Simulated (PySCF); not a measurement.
## Run report: TiO, EPR calculation

System: TiO, multiplicity 3, SMILES [O][Ti].
Method: UKS CAM-B3LYP, IGLO-III on O, def2-TZVP-core on Ti, non-relativistic, mean-field spin-orbit, GIAO (PySCF 2.14.0).

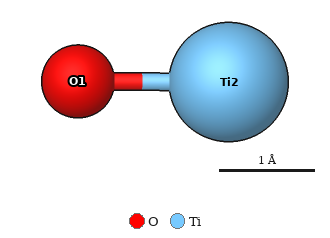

The input geometry (ball-and-stick view, seen on its broad side; atoms are numbered from 1 in the order of the input). Sticks mark near contacts.

**The input**
```
{"job": {"kind": "epr", "xc": "CAM-B3LYP"}, "charge": 0, "multiplicity": 3}
O      0.818558    -0.069564     0.001807
Ti    -0.768848    -0.018156    -0.024037
```

The first line tells a small driver script what to run in PySCF; the rest is the geometry in Å.

Machine: 1 CPU thread, shared host.

Command:
```bash
OMP_NUM_THREADS=1 python <driver script> task.json out
```

**Log**
```
starts in def2-SVP, energy above the lowest (Eh): 0.00000 0.00002 0.00002 0.00002 0.00002
UKS, coarse grid
  cycle   1  E = -897.11390557  |g| = 1.46e+01
  cycle   2  E = -860.60250704  |g| = 9.11e+00
  cycle   3  E = -891.03987701  |g| = 8.46e+00
  cycle   4  E = -915.38165532  |g| = 3.95e+00
  cycle   5  E = -920.16247618  |g| = 3.33e+00
  cycle   6  E = -922.79971898  |g| = 1.74e+00
  cycle   7  E = -924.60804689  |g| = 5.61e-01
  cycle   8  E = -924.59685783  |g| = 5.81e-01
  cycle   9  E = -924.67944124  |g| = 3.08e-01
  cycle  10  E = -924.70994283  |g| = 1.18e-01
  cycle  11  E = -924.71549959  |g| = 1.70e-02
  cycle  12  E = -924.71562005  |g| = 5.94e-03
  cycle  13  E = -924.71565908  |g| = 1.59e-03
  cycle  14  E = -924.71567444  |g| = 1.07e-03
  cycle  15  E = -924.71567699  |g| = 2.61e-04
UKS, final grid
  cycle   1  E = -924.71566479  |g| = 3.36e-04
  cycle   2  E = -924.71566486  |g| = 5.66e-04
  cycle   3  E = -924.71566499  |g| = 1.89e-04
  cycle   4  E = -924.71566509  |g| = 1.06e-04
  cycle   5  E = -924.71566521  |g| = 6.77e-05
  cycle   6  E = -924.71566527  |g| = 2.96e-05
  cycle   7  E = -924.71566528  |g| = 2.73e-05
internal stability: stable
E = -924.71566528 Eh   <S^2> = 2.0096 (exact 2.0000)
g shifts (ppm)      1          2          3
  rmc          -245       -245       -245
  gc             46         21         21
  oz_so      -79411      -6078      -6077
  total      -79611      -6303      -6301
hyperfine (MHz)  atom isotope    a_iso     a_fc   dipolar eigenvalues
    0   17O      -6.58      -6.58     -0.99      0.50      0.50
    1  47Ti    -261.55    -261.55     -4.79     -4.79      9.57
zero-field splitting (cm-1)  D = -1.2601  E = -0.0032  (spin-spin 0.1175, spin-orbit -1.3775)
```

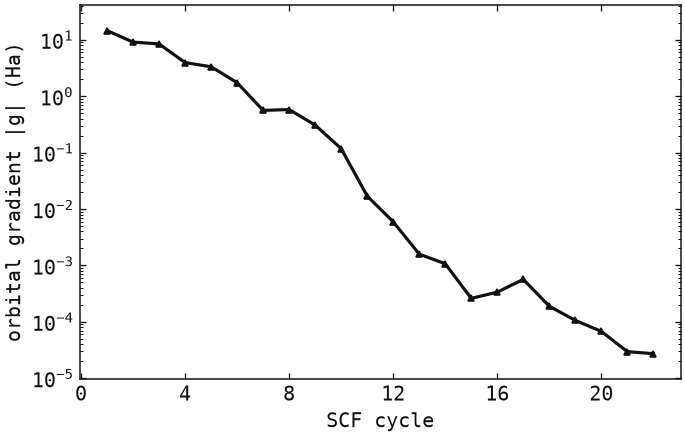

Convergence of the self-consistent field: orbital gradient |g| against the SCF cycle. All cycles printed in the log are drawn one after another.

**Summary**

```csv
quantity,value
outcome,converged
total energy,−924.715665 hartree
⟨S²⟩,2.010
isotropic g,1.9716
wall time,24 s
peak memory,0.56 GiB
```

**Notes**

DFT tends to underestimate g shifts of metal centres. Checks after the run noted: orbitally degenerate or nearly so: second-order g, spin-orbit hyperfine and D do not apply.

Hardware used: one thread of Intel Xeon 6975P-C. The machine was shared with other jobs.
